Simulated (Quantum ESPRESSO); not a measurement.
# AlAs, zinc blende or diamond type, strained in the (001) plane, stepped through biaxial strain in the plane, part 5 of 6

What law, if any, do the results for AlAs, zinc blende or diamond type, strained in the (001) plane follow against biaxial strain in the plane?

Quantum ESPRESSO 7.5; plane-wave DFT, PBE, GBRV ultrasoft pseudopotentials.

So far. Step 3 (Relaxing cell and ions, -4 %):  The last row is no step: it is a fresh SCF in the final cell with a new plane-wave basis, -0 meV from the row before. Step 6 (Variable-cell relaxation, -3 %):  The last row is no step: it is a fresh SCF in the final cell with a new plane-wave basis, -0 meV from the row before.

## Step 9: Variable-cell relaxation, 3 %

Input file m7.relax.in:

```
&control
  prefix = 'm7.relax'
  outdir = './out'
  pseudo_dir = './pseudo'
  nstep = 40
  forc_conv_thr = 0.001
  calculation = 'vc-relax'
/
&system
  ibrav = 0
  nat = 4
  ntyp = 2
  ecutwfc = 50
  ecutrho = 250
  occupations = 'fixed'
/
&electrons
  conv_thr = 1e-10
  mixing_beta = 0.6
  electron_maxstep = 120
/
&ions
/
&cell
  cell_dofree = 'z'
  press_conv_thr = 0.3
/
ATOMIC_SPECIES
  Al  26.9815  al_pbe_v1.uspp.F.UPF
  As  74.9216  as_pbe_v1.uspp.F.UPF
CELL_PARAMETERS angstrom
  4.17887955963000 0.00000000000000 0.00000000000000
  0.00000000000000 4.17887955963000 0.00000000000000
  0.00000000000000 0.00000000000000 5.72685275400000
ATOMIC_POSITIONS crystal
  Al  0.000000000000 0.000000000000 0.000000000000
  As  0.500000000000 0.000000000000 0.249999996600
  Al  0.500000000000 0.500000000000 0.500000000000
  As  0.000000000000 0.500000000000 0.750000003400
K_POINTS automatic
  6 6 6 0 0 0
```

Started as:

```bash
> OMP_NUM_THREADS=1 mpirun -n 4 pw.x -nk 4 -in m7.relax.in > m7.relax.out
```

The program printed:

```text
[banner, memory and clock lines left out]
Program PWSCF v.7.5 starts
[...]
Message from routine setup:
[...]
number of electrons       =        16.00
     number of Kohn-Sham states=            8
     kinetic-energy cutoff     =      50.0000  Ry
     charge density cutoff     =     250.0000  Ry
[...]
number of k points=    40
[...]
Dense  grid:    45035 G-vectors     FFT dimensions: (  40,  40,  60)
[...]
Starting wfcs are   16 randomized atomic wfcs
[...]
estimated scf accuracy    <       0.12560916 Ry
[...]
estimated scf accuracy    <       0.01043119 Ry
[...]
estimated scf accuracy    <       0.00149254 Ry
[...]
estimated scf accuracy    <       0.00019333 Ry
[...]
estimated scf accuracy    <       0.00004860 Ry
[...]
estimated scf accuracy    <       0.00003142 Ry
[...]
estimated scf accuracy    <       0.00001074 Ry
[...]
estimated scf accuracy    <       0.00000047 Ry
[...]
estimated scf accuracy    <       0.00000367 Ry
[...]
estimated scf accuracy    <       0.00000213 Ry
[...]
estimated scf accuracy    <       0.00000016 Ry
[...]
estimated scf accuracy    <       0.00000015 Ry
[...]
estimated scf accuracy    <       0.00000003 Ry
[...]
estimated scf accuracy    <          3.4E-09 Ry
[...]
estimated scf accuracy    <          7.4E-09 Ry
[...]
estimated scf accuracy    <          5.4E-09 Ry
[...]
estimated scf accuracy    <          2.7E-10 Ry
[...]
highest occupied level (ev):     4.0917
!    total energy              =     -94.09680982 Ry
     estimated scf accuracy    <          6.4E-11 Ry
[...]
one-electron contribution =       6.53915732 Ry
     hartree contribution      =       3.51745793 Ry
     xc contribution           =     -71.58449322 Ry
     ewald contribution        =     -32.56893185 Ry
     convergence has been achieved in  18 iterations
[...]
Total force =     0.000000     Total SCF correction =     0.000002
[...]
estimated scf accuracy    <       0.00000306 Ry
[...]
estimated scf accuracy    <       0.00000038 Ry
[...]
estimated scf accuracy    <       0.00000001 Ry
[...]
estimated scf accuracy    <          8.8E-10 Ry
[...]
highest occupied level (ev):     4.1408
!    total energy              =     -94.09725615 Ry
     estimated scf accuracy    <          6.4E-11 Ry
[...]
one-electron contribution =       6.60657451 Ry
     hartree contribution      =       3.50539284 Ry
     xc contribution           =     -71.59311297 Ry
     ewald contribution        =     -32.61611052 Ry
     convergence has been achieved in   5 iterations
[...]
Total force =     0.000000     Total SCF correction =     0.000000
[...]
WARNING: bfgs curvature condition failed, Theta= 0.932
[...]
estimated scf accuracy    <       0.00000372 Ry
[...]
estimated scf accuracy    <       0.00000046 Ry
[...]
estimated scf accuracy    <       0.00000002 Ry
[...]
estimated scf accuracy    <          1.1E-09 Ry
[...]
estimated scf accuracy    <          8.6E-11 Ry
[...]
estimated scf accuracy    <          4.0E-12 Ry
[...]
highest occupied level (ev):     4.1952
!    total energy              =     -94.09766847 Ry
     estimated scf accuracy    <          4.1E-13 Ry
[...]
one-electron contribution =       6.68152322 Ry
     hartree contribution      =       3.49192913 Ry
     xc contribution           =     -71.60261840 Ry
     ewald contribution        =     -32.66850243 Ry
     convergence has been achieved in   7 iterations
[...]
Total force =     0.000000     Total SCF correction =     0.000000
[...]
estimated scf accuracy    <       0.00000837 Ry
[...]
estimated scf accuracy    <       0.00000105 Ry
[...]
estimated scf accuracy    <       0.00000004 Ry
[...]
estimated scf accuracy    <          2.9E-09 Ry
[...]
estimated scf accuracy    <          2.0E-10 Ry
[...]
estimated scf accuracy    <          1.4E-11 Ry
[...]
estimated scf accuracy    <          1.7E-12 Ry
[...]
highest occupied level (ev):     4.2774
!    total energy              =     -94.09813133 Ry
     estimated scf accuracy    <          1.3E-14 Ry
[...]
one-electron contribution =       6.79549836 Ry
     hartree contribution      =       3.47139000 Ry
     xc contribution           =     -71.61694128 Ry
     ewald contribution        =     -32.74807842 Ry
     convergence has been achieved in   8 iterations
[...]
Total force =     0.000000     Total SCF correction =     0.000000
[...]
estimated scf accuracy    <       0.00001806 Ry
[...]
estimated scf accuracy    <       0.00000249 Ry
[...]
estimated scf accuracy    <       0.00000008 Ry
[...]
estimated scf accuracy    <          7.6E-09 Ry
[...]
estimated scf accuracy    <          2.9E-10 Ry
[...]
estimated scf accuracy    <          7.3E-11 Ry
[...]
estimated scf accuracy    <          7.5E-12 Ry
[...]
estimated scf accuracy    <          1.0E-12 Ry
[...]
highest occupied level (ev):     4.4024
!    total energy              =     -94.09847198 Ry
     estimated scf accuracy    <          1.0E-13 Ry
[...]
one-electron contribution =       6.97002422 Ry
     hartree contribution      =       3.43978445 Ry
     xc contribution           =     -71.63856688 Ry
     ewald contribution        =     -32.86971377 Ry
     convergence has been achieved in   9 iterations
[...]
Total force =     0.000000     Total SCF correction =     0.000000
[...]
estimated scf accuracy    <       0.00000169 Ry
[...]
estimated scf accuracy    <       0.00000021 Ry
[...]
estimated scf accuracy    <          6.5E-09 Ry
[...]
estimated scf accuracy    <          3.8E-10 Ry
[...]
estimated scf accuracy    <          3.7E-11 Ry
[...]
estimated scf accuracy    <          1.9E-12 Ry
[...]
highest occupied level (ev):     4.4400
!    total energy              =     -94.09849071 Ry
     estimated scf accuracy    <          8.8E-14 Ry
[...]
one-electron contribution =       7.02278576 Ry
     hartree contribution      =       3.43019396 Ry
     xc contribution           =     -71.64503308 Ry
     ewald contribution        =     -32.90643736 Ry
     convergence has been achieved in   7 iterations
[...]
Total force =     0.000000     Total SCF correction =     0.000000
[...]
number of electrons       =        16.00
     number of Kohn-Sham states=            8
     kinetic-energy cutoff     =      50.0000  Ry
     charge density cutoff     =     250.0000  Ry
[...]
number of k points=    40
[...]
Dense  grid:    43689 G-vectors     FFT dimensions: (  40,  40,  54)
[...]
Starting wfcs are   16 randomized atomic wfcs
[...]
estimated scf accuracy    <       0.12904241 Ry
[...]
estimated scf accuracy    <       0.00985123 Ry
[...]
estimated scf accuracy    <       0.00127107 Ry
[...]
estimated scf accuracy    <       0.00016657 Ry
[...]
estimated scf accuracy    <       0.00005374 Ry
[...]
estimated scf accuracy    <       0.00008818 Ry
[...]
estimated scf accuracy    <       0.00000852 Ry
[...]
estimated scf accuracy    <       0.00000168 Ry
[...]
estimated scf accuracy    <       0.00000118 Ry
[...]
estimated scf accuracy    <       0.00000065 Ry
[...]
estimated scf accuracy    <       0.00000005 Ry
[...]
estimated scf accuracy    <       0.00000005 Ry
[...]
estimated scf accuracy    <       0.00000008 Ry
[...]
estimated scf accuracy    <          1.6E-09 Ry
[...]
estimated scf accuracy    <          2.5E-09 Ry
[...]
estimated scf accuracy    <          2.7E-10 Ry
[...]
estimated scf accuracy    <          3.0E-10 Ry
[...]
estimated scf accuracy    <          2.2E-10 Ry
[...]
estimated scf accuracy    <          1.6E-10 Ry
[...]
estimated scf accuracy    <          3.0E-11 Ry
[...]
estimated scf accuracy    <          1.5E-12 Ry
[...]
highest occupied level (ev):     4.4401
!    total energy              =     -94.09847855 Ry
     estimated scf accuracy    <          2.0E-13 Ry
[...]
one-electron contribution =       7.02292598 Ry
     hartree contribution      =       3.43020103 Ry
     xc contribution           =     -71.64516820 Ry
     ewald contribution        =     -32.90643736 Ry
     convergence has been achieved in  22 iterations
[...]
Total force =     0.000000     Total SCF correction =     0.000000
[...]
```

Wall time 63 s (4 MPI ranks of Arm Neoverse V1, shared host); peak memory 0.42 GiB.

Relaxation path:

| step | energy less that of the first step (eV) | largest force (eV/Å) | volume (Å³) |
| --- | --- | --- | --- |
| 1 | 0.0000 | 0.0000 | 100.01 |
| 2 | -0.0061 | 0.0000 | 99.59 |
| 3 | -0.0117 | 0.0000 | 99.12 |
| 4 | -0.0180 | 0.0000 | 98.43 |
| 5 | -0.0226 | 0.0000 | 97.38 |
| 6 | -0.0229 | 0.0000 | 97.07 |
| 7 | -0.0227 | 0.0000 | 97.07 |

| conventional cell, symmetrised | before | after | change |
| --- | --- | --- | --- |
| a (Å) | 4.179 | 4.179 | +0.0 % |
| b (Å) | 4.179 | 4.179 | +0.0 % |
| c (Å) | 5.727 | 5.559 | -2.9 % |
| volume (Å³/atom) | 25.00 | 24.27 | -2.9 % |

The relaxed structure:

```xyz
4
Lattice="4.1789 0.0000 0.0000 0.0000 4.1789 0.0000 0.0000 0.0000 5.5587" Properties=species:S:1:pos:R:3 pbc="T T T"
Al    0.0000    0.0000    0.0000
As    2.0894    0.0000    1.3897
Al    2.0894    2.0894    2.7793
As    0.0000    2.0894    4.1690
```

 The last row is no step: it is a fresh SCF in the final cell with a new plane-wave basis, +0 meV from the row before.

Numbers from this step:

- free energy: -1280.2750 eV
- valence top, on the run's zero: 4.440 eV

## Step 10: Ground state, 3 %

Input file m7.scf.in:

```
&control
  prefix = 'm7.scf'
  outdir = './out'
  pseudo_dir = './pseudo'
  calculation = 'scf'
  tprnfor = .true.
/
&system
  ibrav = 0
  nat = 4
  ntyp = 2
  ecutwfc = 40
  ecutrho = 200
  occupations = 'fixed'
  nbnd = 12
/
&electrons
  conv_thr = 1e-09
  mixing_beta = 0.6
  electron_maxstep = 120
/
ATOMIC_SPECIES
  Al  26.9815  al_pbe_v1.uspp.F.UPF
  As  74.9216  as_pbe_v1.uspp.F.UPF
CELL_PARAMETERS angstrom
  4.17887956000000 0.00000000000000 0.00000000000000
  0.00000000000000 4.17887956000000 0.00000000000000
  0.00000000000000 0.00000000000000 5.55869950100000
ATOMIC_POSITIONS crystal
  Al  0.000000000000 0.000000000000 0.000000000000
  As  0.500000000000 0.000000000000 0.250000000400
  Al  0.500000000000 0.500000000000 0.500000000000
  As  0.000000000000 0.500000000000 0.749999999600
K_POINTS automatic
  6 6 6 0 0 0
```

Started as:

```bash
> OMP_NUM_THREADS=1 mpirun -n 4 pw.x -nk 4 -in m7.scf.in > m7.scf.out
```

The program printed:

```text
[banner, memory and clock lines left out]
Program PWSCF v.7.5 starts
[...]
Message from routine setup:
[...]
number of electrons       =        16.00
     number of Kohn-Sham states=           12
     kinetic-energy cutoff     =      40.0000  Ry
     charge density cutoff     =     200.0000  Ry
[...]
number of k points=    40
[...]
Dense  grid:    31307 G-vectors     FFT dimensions: (  36,  36,  48)
[...]
Starting wfcs are   16 randomized atomic wfcs
[...]
estimated scf accuracy    <       0.12767841 Ry
[...]
estimated scf accuracy    <       0.01149001 Ry
[...]
estimated scf accuracy    <       0.00136566 Ry
[...]
estimated scf accuracy    <       0.00008907 Ry
[...]
estimated scf accuracy    <       0.00000862 Ry
[...]
estimated scf accuracy    <       0.00000017 Ry
[...]
estimated scf accuracy    <       0.00000007 Ry
[...]
estimated scf accuracy    <       0.00000005 Ry
[...]
highest occupied, lowest unoccupied level (ev):     4.4402    5.6325
!    total energy              =     -94.09840657 Ry
     estimated scf accuracy    <          5.1E-10 Ry
[...]
one-electron contribution =       7.02383772 Ry
     hartree contribution      =       3.43022867 Ry
     xc contribution           =     -71.64603560 Ry
     ewald contribution        =     -32.90643736 Ry
     convergence has been achieved in   9 iterations
[...]
Total force =     0.000004     Total SCF correction =     0.000009
[...]
```

Wall time 6.3 s (4 MPI ranks); peak memory 0.34 GiB; 25 s of CPU time.

Numbers from this step:

| Property | Result |
| --- | --- |
| free energy | -1280.2740 eV |
| conduction bottom, on the run's zero | 5.633 eV |
| gap by band count | 1.192 eV |

## Step 11: Complex bands with pwcond.x, 3 %

Input file m7.cbs.in:

```
&inputcond
  outdir = './out'
  prefixl = 'm7.scf'
  band_file = 'm7.cbs'
  ikind = 0
  ewind = 4.0
  epsproj = 1e-05
  nz1 = 7
  energy0 = 3.5
  denergy = -0.1
/
3
  0.00000000 0.00000000 1.00000000
  0.50000000 0.00000000 1.00000000
  0.50000000 0.50000000 1.00000000
46
```

Started as:

```bash
> OMP_NUM_THREADS=1 mpirun -n 4 pwcond.x -in m7.cbs.in > m7.cbs.out
```

The program printed:

```text
[banner, memory and clock lines left out]
Program PWCOND v.7.5 starts
[citation notice left out]

[...]
./out/m7.scf.save/

     IMPORTANT: XC functional enforced from input :
     Exchange-correlation= PBE
                           (   1   4   3   4   0   0   0)
     Any further DFT definition will be discarded
     Please, verify this is what you really want

     Reading collected, re-writing distributed wavefunctions

===== INPUT FILE containing the left lead =====

     GEOMETRY:

     lattice parameter (alat)  =       7.8969  a.u.
[...]
0.2152687  -0.0000000   3.4000000
  -0.3356767   0.0000000   3.4000000
  -0.4887220   0.0000000   3.4000000
[... further energies and points left out ...]
---  E-Ef =   -0.9000000  k =    0.5000000   0.5000000
---  ie =         45  ik =          3
 Nchannels of the left tip =            0
 Right moving states:
   k1(2pi/a)   k2(2pi/a)   E-Ef (eV)
 Left moving states:
   k1(2pi/a)   k2(2pi/a)   E-Ef (eV)

---  E-Ef =   -1.0000000  k =    0.5000000   0.5000000
---  ie =         46  ik =          3
 Nchannels of the left tip =            0
 Right moving states:
   k1(2pi/a)   k2(2pi/a)   E-Ef (eV)
 Left moving states:
   k1(2pi/a)   k2(2pi/a)   E-Ef (eV)

[...]
```

Run time: 2.9 min. Hardware: 4 MPI ranks; peak memory 0.29 GiB; 12 min of CPU time.

K across = (0, 0) in the cell's reciprocal vectors; values within 0.0025 1/Å of each other count once, columns are sorted by size at each energy, a dash where no further value was kept. Im kz of the slowest decaying states against energy, zero at the highest filled level of the SCF mesh:

| energy (eV) | decay 1 (Å⁻¹) | decay 2 (Å⁻¹) | decay 3 (Å⁻¹) |
| --- | --- | --- | --- |
| -1.0000 | 0.62 | 0.784 | 1.52 |
| -0.8000 | 0.599 | 0.746 | 1.51 |
| -0.5000 | 0.568 | 0.685 | 1.48 |
| -0.3000 | 0.547 | 0.639 | 1.46 |
| 0.0000 | 0.009 | 0.177 | 0.522 |
| 0.2000 | 0.063 | 0.226 | 0.499 |
| 0.5000 | 0.084 | 0.273 | 0.432 |
| 0.7000 | 0.086 | 0.294 | 0.379 |
| 1.0000 | 0.072 | 0.276 | 0.316 |
| 1.2000 | 0.046 | 0.255 | 0.325 |
| 1.5000 | 0.174 | 0.333 | 1.30 |
| 1.7000 | 0.06 | 0.334 | 1.28 |
| 2.0000 | 0.331 | 1.25 | 1.31 |
| 2.2000 | 0.326 | 1.24 | 1.28 |
| 2.5000 | 0.313 | 1.21 | 1.25 |
| 2.7000 | 0.3 | 1.19 | 1.23 |
| 3.0000 | 0.027 | 0.275 | 1.16 |
| 3.2000 | 0.017 | 0.254 | 1.14 |
| 3.5000 | 0.21 | 1.11 | 1.14 |

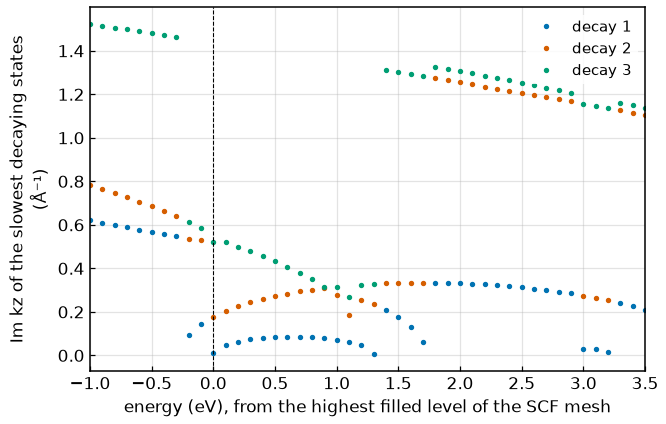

Im kz of the slowest decaying states against energy.

(Continued in part 6 of 6.)

[Logs are printed without paths, hosts, clocks, repeated set-up lines and the standing remarks that a program may print on its own settings, such as how far it seeks lower states.]

[Hosts, paths, dates, database ids (printed as entryN), source tags and the programs' standing remarks are cut or masked in the printed files.]

[Maps of the electrostatic potential energy from the unnamed code leave out the sawtooth potential of an applied field or a dipole correction, so their vacuum need not be flat; planar profiles and work functions include it.]
